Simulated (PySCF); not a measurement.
C5H9AlFN (SMILES C=C[C@H](C)C#[N+][AlH2-][F])

```xyz
17

C    -0.8063   -1.7604    0.2488
C    -1.5276   -0.6855    0.4984
C    -0.9867    0.7098    0.7404
C    -1.5445    1.7026   -0.2950
C     0.4425    0.7144    0.6852
N     1.5866    0.7230    0.6019
Al    3.0859   -0.5881    0.3086
F     2.7363   -1.5749    1.6027
H     0.2724   -1.7478    0.2052
H    -1.2773   -2.7138    0.0808
H    -2.6082   -0.7297    0.5380
H    -1.2848    1.0358    1.7467
H    -1.2505    1.4023   -1.2977
H    -1.1730    2.7069   -0.1054
H    -2.6300    1.7120   -0.2383
H     2.5861   -1.1444   -1.0546
H     4.3719    0.2497    0.3738
```

Geometry: GFN2-xTB.

Computed with PBE0/pcSseg-1, SCF density, gas phase, non-relativistic (PySCF).

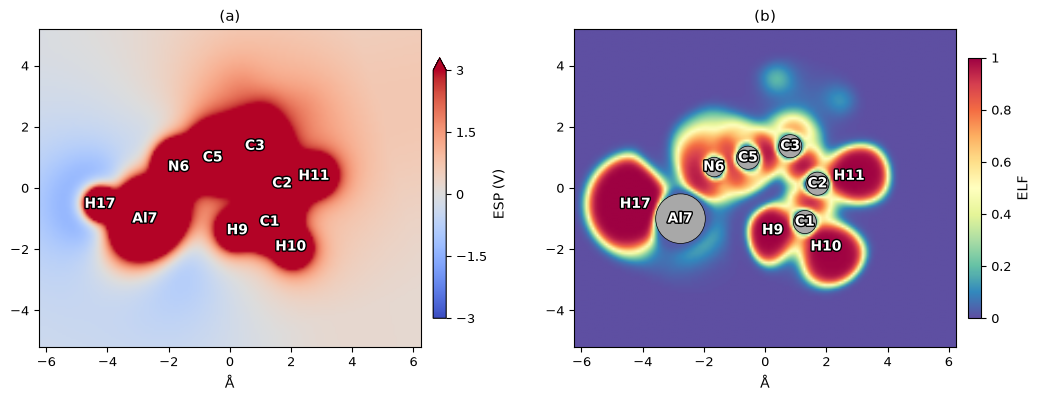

Figure 1. (a) electrostatic potential; (b) ELF on the plane of atoms N6, Al7 and H17. Grey discs cover the atomic cores in the ELF map.

Describe what can be read from this map.

Answer.
- The plane passes through C, N, Al and H nuclei.
- C–N (1.15 Å): the ELF peaks at about 0.85 between the atoms; a multiple bond.
- C–C (1.32 Å): the ELF peaks at about 0.90 between the atoms: a short, multiple covalent bond.
- Al–N (2.01 Å): the ELF peaks at about 0.95 in the valence shell of N, 0.7 Å from its nucleus, and is about 0.60 at the midpoint.
- C–H (1.08 Å): the ELF climbs to about 1 towards the hydrogen, as it does in any bond to H: an ordinary covalent bond to hydrogen.
- C–C (1.43 Å): the ELF peaks at about 0.95 between the atoms: a covalent bond.
- In this plane, outside the dense part of the molecule, the potential is most negative (−1.3 V) near H17.

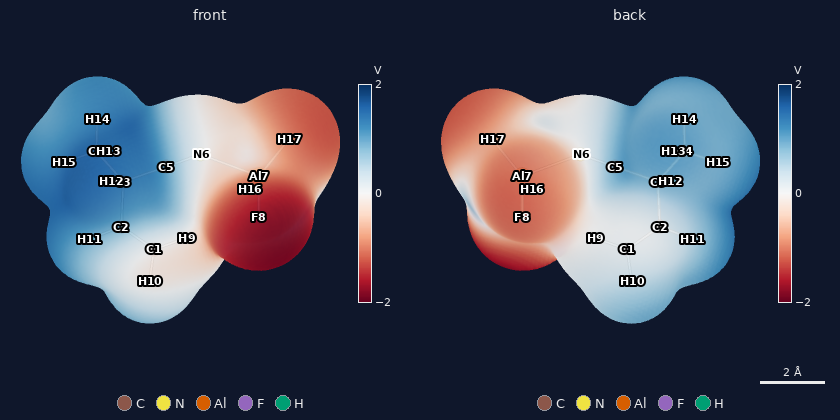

Figure 2. The electrostatic potential painted on the density surface at 0.001 e/bohr³, seen from the front and from behind; red is negative and blue positive.

Describe the electrostatic potential map.

Answer. The most negative region (about −1.9 V) lies over F8, the most positive (about +1.6 V) over C3, C5 and H12.

What dipole moment does the calculation give?

Answer. Its dipole moment is 7.98 D.

Cost: the PBE0/pcSseg-1 NMR shielding run behind this (17 atoms in its input) took 40 s on one thread of Arm Neoverse V1, with a peak memory of 0.97 GiB. The host was shared with other jobs, which can slow a run.
